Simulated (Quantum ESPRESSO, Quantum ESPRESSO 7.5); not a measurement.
# W chain with a N atom on top of one atom: ballistic transmission

Aim: the zero-bias transmission with pwcond for this junction: W chain with a N atom on top of one atom.

Main program and level: Quantum ESPRESSO 7.5; plane-wave DFT, PBE, JTH PAW pseudopotentials.

## (1) Set-up

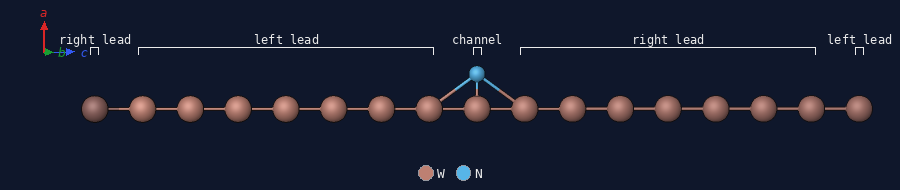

Start, viewed from the side, with the c axis across the page; tungsten pink, nitrogen blue. Some periodic images of atoms are drawn too.

The cell holds 16 atoms: 15 W and 1 N. Cell: a = 7.500 Å, b = 7.500 Å, c = 33.750 Å, α = 90.0°, β = 90.0°, γ = 90.0°. Regions: left lead, 7 atoms (7 W); channel, 2 atoms (1 W and 1 N); right lead, 7 atoms (7 W). Vacuum lies along a and b. The structure is stacked along c, and the current runs across the ab planes.

Coordinates:

```cif
data_structure
_symmetry_space_group_name_H-M 'P 1'
_symmetry_Int_Tables_number 1
_cell_length_a 7.5000
_cell_length_b 7.5000
_cell_length_c 33.7500
_cell_angle_alpha 90.000
_cell_angle_beta 90.000
_cell_angle_gamma 90.000
_cell_volume 1898.44
loop_
_atom_site_label
_atom_site_type_symbol
_atom_site_fract_x
_atom_site_fract_y
_atom_site_fract_z
_atom_site_occupancy
W1 W 0.50000 0.50000 0.00000 1
W2 W 0.50000 0.50000 0.06667 1
W3 W 0.50000 0.50000 0.13333 1
W4 W 0.50000 0.50000 0.20000 1
W5 W 0.50000 0.50000 0.26667 1
W6 W 0.50000 0.50000 0.33333 1
W7 W 0.50000 0.50000 0.40000 1
W8 W 0.50000 0.50000 0.46667 1
N9 N 0.71651 0.50000 0.46667 1
W10 W 0.50000 0.50000 0.53333 1
W11 W 0.50000 0.50000 0.60000 1
W12 W 0.50000 0.50000 0.66667 1
W13 W 0.50000 0.50000 0.73333 1
W14 W 0.50000 0.50000 0.80000 1
W15 W 0.50000 0.50000 0.86667 1
W16 W 0.50000 0.50000 0.93333 1
```

This run has no spin polarisation although its electron count is odd. A spin-polarised state was not tried and may lie lower.

## (2) Self-consistent run

One periodic cell holds a stretch of lead, the junction and more lead; the atoms stay as built.

The input, scf.in:

```
&control
  prefix = 'scf'
  outdir = './out'
  pseudo_dir = './pseudo'
  calculation = 'scf'
  tprnfor = .true.
/
&system
  ibrav = 0
  nat = 16
  ntyp = 2
  ecutwfc = 45
  ecutrho = 360
  occupations = 'smearing'
  smearing = 'mv'
  degauss = 0.01
/
&electrons
  conv_thr = 1e-07
  mixing_beta = 0.25
  electron_maxstep = 120
  mixing_mode = 'local-TF'
/
ATOMIC_SPECIES
  W   183.8400  W.GGA_PBE-JTH.UPF
  N   14.0070  N.GGA_PBE-JTH.UPF
CELL_PARAMETERS angstrom
  7.50000000000000 0.00000000000000 0.00000000000000
  0.00000000000000 7.50000000000000 0.00000000000000
  0.00000000000000 0.00000000000000 33.75000000000000
ATOMIC_POSITIONS crystal
  W   0.500000000000 0.500000000000 0.000000000000
  W   0.500000000000 0.500000000000 0.066666666667
  W   0.500000000000 0.500000000000 0.133333333333
  W   0.500000000000 0.500000000000 0.200000000000
  W   0.500000000000 0.500000000000 0.266666666667
  W   0.500000000000 0.500000000000 0.333333333333
  W   0.500000000000 0.500000000000 0.400000000000
  W   0.500000000000 0.500000000000 0.466666666667
  N   0.716506667000 0.500000000000 0.466666666667
  W   0.500000000000 0.500000000000 0.533333333333
  W   0.500000000000 0.500000000000 0.600000000000
  W   0.500000000000 0.500000000000 0.666666666667
  W   0.500000000000 0.500000000000 0.733333333333
  W   0.500000000000 0.500000000000 0.800000000000
  W   0.500000000000 0.500000000000 0.866666666667
  W   0.500000000000 0.500000000000 0.933333333333
K_POINTS automatic
  1 1 3 0 0 0
```

On the command line:

```console
$ OMP_NUM_THREADS=1 mpirun -n 4 pw.x -nk 1 -in scf.in > scf.out
```

The program printed:

```text
Program PWSCF v.7.5 starts
[citation notice left out]

     Parallel version (MPI & OpenMP), running on       4 processor cores
     Number of MPI processes:                 4
     Threads/MPI process:                     1

     MPI processes distributed on     1 nodes
[...]
Current dimensions of program PWSCF are:
     Max number of different atomic species (ntypx) = 10
     Max number of k-points (npk) =  40000
     Max angular momentum in pseudopotentials (lmaxx) =  4
     file W.GGA_PBE-JTH.UPF: wavefunction(s)  5S 6S 5P 6P 5D 0D renormalized
     file N.GGA_PBE-JTH.UPF: wavefunction(s)  0S 0P renormalized
     Message from routine setup:
     using ibrav=0 with symmetry is DISCOURAGED, use correct ibrav instead

     R & G space division:  proc/nbgrp/npool/nimage =       4
     Subspace diagonalization in iterative solution of the eigenvalue problem:
     a serial algorithm will be used

     Parallelization info
     --------------------
     sticks:   dense  smooth     PW     G-vecs:    dense   smooth      PW
     Min        1438     719    181               369386   130595   16565
     Max        1439     720    182               369399   130608   16578
     Sum        5753    2877    725              1477561   522405   66285

     Using Slab Decomposition

     bravais-lattice index     =            0
     lattice parameter (alat)  =      14.1729  a.u.
     unit-cell volume          =   12811.2913 (a.u.)^3
     number of atoms/cell      =           16
     number of atomic types    =            2
     number of electrons       =       215.00
     number of Kohn-Sham states=          130
     kinetic-energy cutoff     =      45.0000  Ry
     charge density cutoff     =     360.0000  Ry
     scf convergence threshold =      1.0E-07
     mixing beta               =       0.2500
     number of iterations used =            8  local-TF  mixing
     Exchange-correlation= SLA PW PBX PBC
                           (   1   4   3   4   0   0   0)

     celldm(1)=  14.172946  celldm(2)=   0.000000  celldm(3)=   0.000000
     celldm(4)=   0.000000  celldm(5)=   0.000000  celldm(6)=   0.000000

     crystal axes: (cart. coord. in units of alat)
               a(1) = (   1.000000   0.000000   0.000000 )
               a(2) = (   0.000000   1.000000   0.000000 )
               a(3) = (   0.000000   0.000000   4.500000 )

     reciprocal axes: (cart. coord. in units 2 pi/alat)
               b(1) = (  1.000000  0.000000  0.000000 )
               b(2) = (  0.000000  1.000000  0.000000 )
               b(3) = (  0.000000  0.000000  0.222222 )

     PseudoPot. # 1 for W  read from file:
     ./pseudo/W.GGA_PBE-JTH.UPF
     Pseudo is Projector augmented-wave + core cor, Zval = 14.0
     Generated using ATOMPAW code
     Shape of augmentation charge: BESSEL
     Using radial grid of 1121 points,  6 beta functions with:
                l(1) =   0
                l(2) =   0
                l(3) =   1
                l(4) =   1
                l(5) =   2
                l(6) =   2
     Q(r) pseudized with 0 coefficients

     PseudoPot. # 2 for N  read from file:
     ./pseudo/N.GGA_PBE-JTH.UPF
     Pseudo is Projector augmented-wave + core cor, Zval =  5.0
     Generated using ATOMPAW code
     Shape of augmentation charge: SINC**2
     Using radial grid of  933 points,  4 beta functions with:
                l(1) =   0
                l(2) =   0
                l(3) =   1
                l(4) =   1
     Q(r) pseudized with 0 coefficients

     atomic species   valence    mass     pseudopotential
     W                14.00   183.84000     W ( 1.00)
     N                 5.00    14.00700     N ( 1.00)

      2 Sym. Ops. (no inversion) found

   Cartesian axes

     site n.     atom                  positions (alat units)
         1        W      tau(   1) = (   0.5000000   0.5000000   0.0000000  )
         2        W      tau(   2) = (   0.5000000   0.5000000   0.3000000  )
         3        W      tau(   3) = (   0.5000000   0.5000000   0.6000000  )
         4        W      tau(   4) = (   0.5000000   0.5000000   0.9000000  )
         5        W      tau(   5) = (   0.5000000   0.5000000   1.2000000  )
         6        W      tau(   6) = (   0.5000000   0.5000000   1.5000000  )
         7        W      tau(   7) = (   0.5000000   0.5000000   1.8000000  )
         8        W      tau(   8) = (   0.5000000   0.5000000   2.1000000  )
         9        N      tau(   9) = (   0.7165067   0.5000000   2.1000000  )
        10        W      tau(  10) = (   0.5000000   0.5000000   2.4000000  )
        11        W      tau(  11) = (   0.5000000   0.5000000   2.7000000  )
        12        W      tau(  12) = (   0.5000000   0.5000000   3.0000000  )
        13        W      tau(  13) = (   0.5000000   0.5000000   3.3000000  )
        14        W      tau(  14) = (   0.5000000   0.5000000   3.6000000  )
        15        W      tau(  15) = (   0.5000000   0.5000000   3.9000000  )
        16        W      tau(  16) = (   0.5000000   0.5000000   4.2000000  )

     number of k points=     2  Marzari-Vanderbilt smearing, width (Ry)=  0.0100
                       cart. coord. in units 2pi/alat
        k(    1) = (   0.0000000   0.0000000   0.0000000), wk =   0.6666667
        k(    2) = (   0.0000000   0.0000000   0.0740741), wk =   1.3333333

     Dense  grid:  1477561 G-vectors     FFT dimensions: (  90,  90, 400)

     Smooth grid:   522405 G-vectors     FFT dimensions: (  64,  64, 288)

     Estimated max dynamical RAM per process >       1.64 GB

     Estimated total dynamical RAM >       6.57 GB

     Check: negative core charge=   -0.000004

     Initial potential from superposition of free atoms

     starting charge     214.9916, renormalised to     215.0000

     negative rho (up, down):  2.555E-06 0.000E+00
     Starting wfcs are  278 randomized atomic wfcs
     Checking if some PAW data can be deallocated...

     total cpu time spent up to now is       11.7 secs

     per-process dynamical memory:   332.4 Mb

     Self-consistent Calculation

     iteration #  1     ecut=    45.00 Ry     beta= 0.25
     Davidson diagonalization with overlap
     ethr =  1.00E-02,  avg # of iterations =  2.0

     total cpu time spent up to now is       26.9 secs

     total energy              =  -11426.23963872 Ry
     estimated scf accuracy    <       3.19172843 Ry

     iteration #  2     ecut=    45.00 Ry     beta= 0.25
[...]
total energy              =  -11425.89449252 Ry
     estimated scf accuracy    <       1.96015572 Ry

[...]
total energy              =  -11425.76049257 Ry
     estimated scf accuracy    <       0.00295378 Ry

     iteration # 10     ecut=    45.00 Ry     beta= 0.25
[...]
total energy              =  -11425.76083930 Ry
     estimated scf accuracy    <       0.00127059 Ry

     iteration # 11     ecut=    45.00 Ry     beta= 0.25
[...]
total energy              =  -11425.76128369 Ry
     estimated scf accuracy    <       0.00062995 Ry

     iteration # 12     ecut=    45.00 Ry     beta= 0.25
[...]
total energy              =  -11425.76135950 Ry
     estimated scf accuracy    <       0.00008284 Ry

     iteration # 13     ecut=    45.00 Ry     beta= 0.25
[...]
total energy              =  -11425.76138715 Ry
     estimated scf accuracy    <       0.00004868 Ry

     iteration # 14     ecut=    45.00 Ry     beta= 0.25
[...]
total energy              =  -11425.76141792 Ry
     estimated scf accuracy    <       0.00002461 Ry

     iteration # 15     ecut=    45.00 Ry     beta= 0.25
[...]
negative rho (up, down):  3.383E-08 0.000E+00

[...]
total energy              =  -11425.76142979 Ry
     estimated scf accuracy    <       0.00001033 Ry

     iteration # 16     ecut=    45.00 Ry     beta= 0.25
[...]
negative rho (up, down):  5.174E-08 0.000E+00

[...]
total energy              =  -11425.76142985 Ry
     estimated scf accuracy    <       0.00000404 Ry

     iteration # 17     ecut=    45.00 Ry     beta= 0.25
[...]
negative rho (up, down):  2.806E-08 0.000E+00

[...]
total energy              =  -11425.76143033 Ry
     estimated scf accuracy    <       0.00000306 Ry

     iteration # 18     ecut=    45.00 Ry     beta= 0.25
[...]
negative rho (up, down):  1.199E-08 0.000E+00

[...]
total energy              =  -11425.76143056 Ry
     estimated scf accuracy    <       0.00000158 Ry

     iteration # 19     ecut=    45.00 Ry     beta= 0.25
[...]
total energy              =  -11425.76143091 Ry
     estimated scf accuracy    <       0.00000077 Ry

     iteration # 20     ecut=    45.00 Ry     beta= 0.25
[...]
total energy              =  -11425.76143104 Ry
     estimated scf accuracy    <       0.00000025 Ry

     iteration # 21     ecut=    45.00 Ry     beta= 0.25
[...]
total energy              =  -11425.76143112 Ry
     estimated scf accuracy    <       0.00000021 Ry

     iteration # 22     ecut=    45.00 Ry     beta= 0.25
[...]
End of self-consistent calculation

          k = 0.0000 0.0000 0.0000 ( 65237 PWs)   bands (ev):

   -75.3477 -75.3049 -75.3028 -75.2558 -75.2381 -75.1785 -75.1212 -75.0486
   -75.0026 -74.9157 -74.9011 -74.8331 -74.8246 -74.7841 -74.7829 -41.5093
   -41.4602 -41.1831 -41.1601 -40.5913 -40.5887 -40.0108 -39.8136 -39.7954
   -39.6021 -39.5761 -39.5742 -39.5694 -39.5682 -39.5302 -39.5228 -39.5149
   -39.4996 -39.4480 -39.4434 -39.4374 -39.3803 -39.3569 -39.2999 -39.2980
   -39.2365 -39.2245 -39.1518 -39.1510 -39.1276 -39.0997 -39.0649 -39.0628
   -39.0436 -39.0307 -39.0128 -39.0124 -38.9749 -38.9353 -38.8985 -38.0925
   -38.0876 -37.5014 -37.4763 -37.2644 -14.6138  -6.6654  -6.4197  -6.1796
    -6.1057  -4.9809  -4.7922  -4.7862  -4.7502  -4.7473  -4.6903  -4.5418
    -4.3512  -4.3484  -4.3132  -4.1983  -3.8286  -3.5972  -3.5205  -3.4909
    -3.4837  -3.4746  -3.3727  -3.0967  -3.0335  -3.0160  -2.8278  -2.6889
    -2.3678  -2.3484  -2.3347  -2.0912  -2.0589  -2.0393  -2.0105  -1.9971
    -1.9943  -1.9780  -1.9431  -1.8746  -1.8326  -1.7778  -1.7382  -1.5372
    -1.5277  -1.5130  -1.3521  -1.3311  -1.1858  -1.1398  -1.0466  -1.0356
    -1.0349  -0.9611  -0.8745  -0.8574  -0.8523  -0.5567  -0.5469  -0.3652
    -0.2716  -0.2141  -0.0930  -0.0779   0.0634   0.0834   0.1083   0.1109
     0.1855   0.2047

          k = 0.0000 0.0000 0.0741 ( 65260 PWs)   bands (ev):

   -75.3476 -75.3116 -75.2905 -75.2702 -75.2230 -75.1891 -75.1122 -75.0592
   -74.9918 -74.9332 -74.8806 -74.8516 -74.8091 -74.7937 -74.7783 -41.5258
   -41.4108 -41.3054 -41.0055 -40.8106 -40.3467 -40.0825 -40.0101 -39.6016
   -39.5809 -39.5781 -39.5652 -39.5538 -39.5473 -39.5316 -39.5241 -39.4982
   -39.4818 -39.4729 -39.4490 -39.4196 -39.3725 -39.3644 -39.3053 -39.2960
   -39.2293 -39.2284 -39.2092 -39.1653 -39.1470 -39.1118 -39.1026 -39.0773
   -39.0601 -39.0350 -39.0318 -39.0156 -39.0120 -38.9747 -38.6271 -38.3494
   -37.8562 -37.6535 -37.3684 -37.2882 -14.6138  -6.6123  -6.4466  -6.3928
    -5.7600  -5.2801  -4.9808  -4.8227  -4.7424  -4.6703  -4.5833  -4.5216
    -4.3464  -4.2587  -4.0974  -4.0265  -3.9055  -3.8184  -3.5946  -3.5164
    -3.4746  -3.3677  -3.3078  -3.1677  -3.1495  -2.8845  -2.7995  -2.7664
    -2.6010  -2.4708  -2.2765  -2.1394  -2.0859  -2.0601  -2.0179  -1.9919
    -1.9333  -1.9087  -1.8819  -1.7959  -1.7252  -1.6569  -1.6155  -1.5464
    -1.5384  -1.4959  -1.4071  -1.3264  -1.2640  -1.2511  -1.1171  -1.1152
    -0.9357  -0.8468  -0.8434  -0.6491  -0.6112  -0.5604  -0.5388  -0.4407
    -0.3633  -0.3161  -0.3131  -0.2308  -0.1629  -0.0226  -0.0139   0.1759
     0.1839   0.2097

     the Fermi energy is    -1.3343 ev

!    total energy              =  -11425.76143116 Ry
     total all-electron energy =    -11425.761431 Ry
     estimated scf accuracy    <       0.00000003 Ry
     smearing contrib. (-TS)   =       0.00326207 Ry
     internal energy E=F+TS    =  -11425.76469323 Ry

     The total energy is F=E-TS. E is the sum of the following terms:
     one-electron contribution =   -2835.79680284 Ry
     hartree contribution      =    1472.82880022 Ry
     xc contribution           =    -426.96730314 Ry
     ewald contribution        =    -286.01273697 Ry
     one-center paw contrib.   =   -9349.81665050 Ry

     convergence has been achieved in  22 iterations

     Forces acting on atoms (cartesian axes, Ry/au):

     atom    1 type  1   force =    -0.00004722    0.00000000    0.00526437
     atom    2 type  1   force =    -0.00028857    0.00000000   -0.00709073
     atom    3 type  1   force =     0.00004997    0.00000000    0.00728118
     atom    4 type  1   force =     0.00030332    0.00000000   -0.00129572
     atom    5 type  1   force =    -0.00055321    0.00000000   -0.01698639
     atom    6 type  1   force =    -0.00054849    0.00000000    0.05932429
     atom    7 type  1   force =     0.01858046    0.00000000   -0.17040492
     atom    8 type  1   force =    -0.28873426    0.00000000    0.00001679
     atom    9 type  2   force =     0.25378688    0.00000000    0.00006213
     atom   10 type  1   force =     0.01855798    0.00000000    0.17033257
     atom   11 type  1   force =    -0.00059508    0.00000000   -0.05926477
     atom   12 type  1   force =    -0.00055712    0.00000000    0.01702972
     atom   13 type  1   force =     0.00028368    0.00000000    0.00125448
     atom   14 type  1   force =     0.00004206    0.00000000   -0.00735345
     atom   15 type  1   force =    -0.00026964    0.00000000    0.00706617
     atom   16 type  1   force =    -0.00001076    0.00000000   -0.00523573

     Total force =     0.463026     Total SCF correction =     0.000369

[...]
=------------------------------------------------------------------------------=
   JOB DONE.
=------------------------------------------------------------------------------=
```

Run time: 6.3 min. Hardware: 4 MPI ranks of Arm Neoverse V1, shared host; peak memory 6.4 GiB.

Read from the output:

| Property | Result |
| --- | --- |
| free energy | -155455.4037 eV |
| Fermi energy | -1.334 eV |

The program's own clock; routines nest. Time by routine:

```tsv
routine	wall time (s)	calls
PWSCF	379	1
electrons	361.4	1
c_bands	218.4	22
cegterg	214.6	44
h_psi	107.3	235
sum_band	64.36	22
fftw	61.51	31844
vloc_psi	57.54	235
newd	39.41	23
calbec	36.75	287
h_psi:calbec	24.38	235
add_vuspsi	24.08	235
s_psi	23.95	235
PAW_pot	17.58	23
```

The run needed 22 iterations to bring the estimated error under 1e-07 Ry; the largest force on any atom, held or free, is 7.42 eV/Å.

(Part 1 of 3 ends here.)

[Logs are printed without paths, hosts, clocks, repeated set-up lines and the standing remarks that a program may print on its own settings, such as how far it seeks lower states.]

[Hosts, paths, dates, database ids (printed as entryN), source tags and the programs' standing remarks are cut or masked in the printed files.]

[Maps of the electrostatic potential energy from the unnamed code leave out the sawtooth potential of an applied field or a dipole correction, so their vacuum need not be flat; planar profiles and work functions include it.]
